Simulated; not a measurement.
CH4FSi: frequency calculation

- system: CH4FSi, multiplicity 2, SMILES [CH2][SiH2]F
- method: HF/6-31G*, UHF

The geometry was optimised with HF/6-31G*. Figures and captions count atoms from 1; the log counts them from 0 in places.

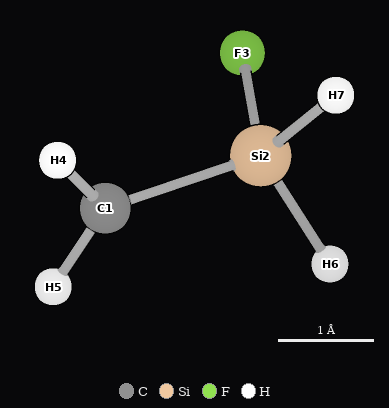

**Figure 1.** The structure (ball-and-stick view, seen at a tilt; atoms are numbered from 1 in the order of the input).

**Input**
```yaml
crystal:
  periodic: [false, false, false]
  atoms:
    - {symbol: C, position_ang: [-0.868451, 0.298633, -0.625552]}
    - {symbol: Si, position_ang: [0.604236, -0.167359, 0.390195]}
    - {symbol: F, position_ang: [0.443675, -1.646091, 0.976296]}
    - {symbol: H, position_ang: [-0.937824, 0.090286, -1.680578]}
    - {symbol: H, position_ang: [-1.743921, 0.763652, -0.202931]}
    - {symbol: H, position_ang: [0.743748, 0.745777, 1.534626]}
    - {symbol: H, position_ang: [1.819738, -0.152797, -0.437655]}
basis:
  gaussian: {orbitals: "6-31G*"}
magnetization: {spin_polarized: true, initial_magnetization: 1}
hamiltonian: {xc: hf}
phonons: {temperatures: {t_min: 298.15, t_max: 298.15, t_step: 1}}
```

Hardware: 1 thread of Arm Neoverse V1, 112 GiB of memory available, shared host.

Launch command:
```bash
dft run in.yaml --threads 1 --pin off --max-ram 3480MiB --events-out events.jsonl --progress --plain --runs-dir runs
```

**The program's output**
```
Functional definition: HF
  name "HF"
  exchange = exact_x
  correlation = 0
608 factors; integrals over basis functions are off by at most 5.0e-4 eV
mean field evaluation 1: about -11660.2574 eV, gradient 1.9e1 eV
mean field evaluation 2: about -11660.2995 eV, gradient 1.9e1 eV
mean field evaluation 4: about -11661.9944 eV, gradient 2.0e0 eV
mean field evaluation 8: about -11662.0325 eV, gradient 3.0e-1 eV
mean field -11662.03435325 eV, -428.5718576713 hartree, gradient 1.5e-5 eV, S^2 0.759504; 0 other end points of the search recorded, 0 dependent functions left out
the calculation of the forces begins
reference -11662.03435325 eV, -428.5718576713 hartree; 17, 16 occupied and 40, 41 virtual orbitals, 608 factors
these checks for a lower state are left out or cut short: stability, starts, cluster_reference, orbital_swaps, neighbouring_geometries, increment
608 factors; integrals over basis functions are off by at most 5.0e-4 eV
mean field evaluation 16: about -11661.9776 eV, gradient 2.1e-1 eV
mean field -11662.03420965 eV, -428.5718523940 hartree, gradient 1.9e-6 eV, S^2 0.759505; 0 other end points of the search recorded, 0 dependent functions left out
[... from here on the field's lines of each further geometry are left out, up to the last ...]
the calculation of the forces begins
reference -11662.03432682 eV, -428.5718566999 hartree; 17, 16 occupied and 40, 41 virtual orbitals, 608 factors
these checks for a lower state are left out or cut short: stability, starts, cluster_reference, orbital_swaps, neighbouring_geometries, increment
608 factors; integrals over basis functions are off by at most 5.1e-4 eV
mean field -11662.03432687 eV, -428.5718567018 hartree, gradient 2.5e-6 eV, S^2 0.759504; 0 other end points of the search recorded, 0 dependent functions left out
the calculation of the forces begins
reference -11662.03432687 eV, -428.5718567018 hartree; 17, 16 occupied and 40, 41 virtual orbitals, 608 factors
Total energy: -11662.03435325 eV, -428.5718576713 hartree
Atom 0 at    -0.868451     0.298633    -0.625552 Å, force     0.000005     0.000026     0.000004 eV/Å
Atom 1 at     0.604236    -0.167359     0.390195 Å, force    -0.000049     0.000069    -0.000076 eV/Å
Atom 2 at     0.443675    -1.646091     0.976296 Å, force     0.000029    -0.000078     0.000090 eV/Å
Atom 3 at    -0.937824     0.090286    -1.680578 Å, force     0.000019     0.000009     0.000019 eV/Å
Atom 4 at    -1.743921     0.763652    -0.202931 Å, force    -0.000009     0.000013     0.000005 eV/Å
Atom 5 at     0.743748     0.745777     1.534626 Å, force    -0.000024    -0.000046    -0.000037 eV/Å
Atom 6 at     1.819738    -0.152797    -0.437655 Å, force     0.000028     0.000007    -0.000006 eV/Å
Dipole moment:    -0.107484     0.308216    -0.199054 e Å
Vibrations: 90.98 289.20 545.50 610.67 789.51 823.98 930.52 932.56 1033.20 1057.40 1554.76 2413.21 2419.96 3302.74 3390.92 cm⁻¹, zero-point energy 1.251318 eV
```

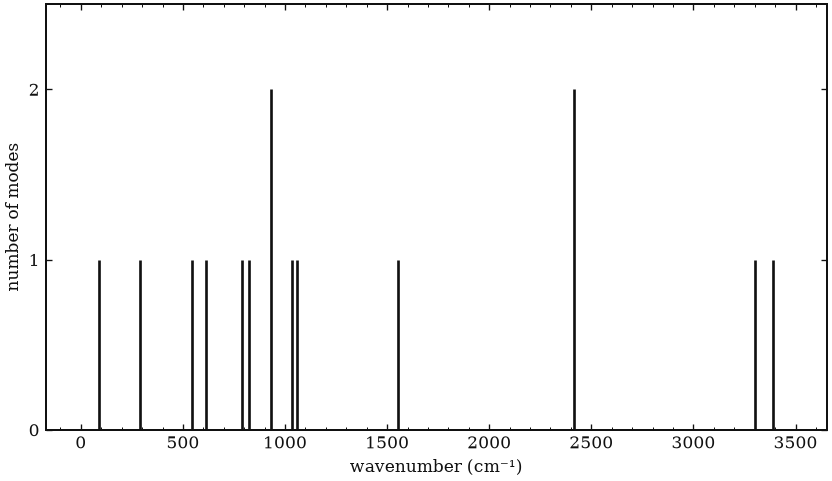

**Figure 2.** Harmonic vibrational wavenumbers from the force constants; neighbouring modes closer than 15 cm⁻¹ are counted in one stick. 15 modes from 91 to 3391 cm⁻¹, none imaginary.

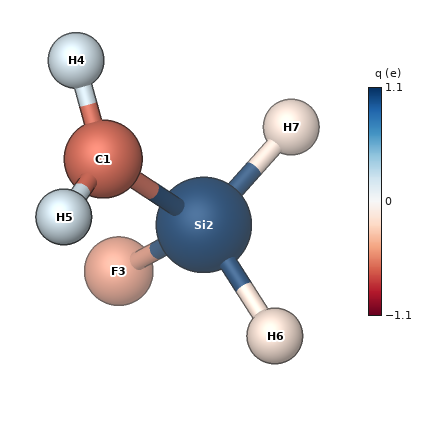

**Figure 3.** Mulliken charges, as the colour of each atom (ball-and-stick view, seen at a tilt; atoms are numbered from 1 in the order of the input). By element: C −0.63, Si +1.08, F −0.51 and H −0.17 to +0.20 e.

**Summary**

| quantity | value |
| --- | --- |
| outcome | converged |
| total energy | −428.571858 hartree |
| basis functions | 57 |
| largest force | 0.000 eV/Å |
| ⟨S²⟩ | 0.760 |
| zero-point energy | 0.045985 hartree |
| dipole moment | 1.84 D |
| wavenumbers, lowest and highest | 91 and 3391 cm⁻¹ |
| wall time | 27 s |
| peak memory | 0.1 GiB |
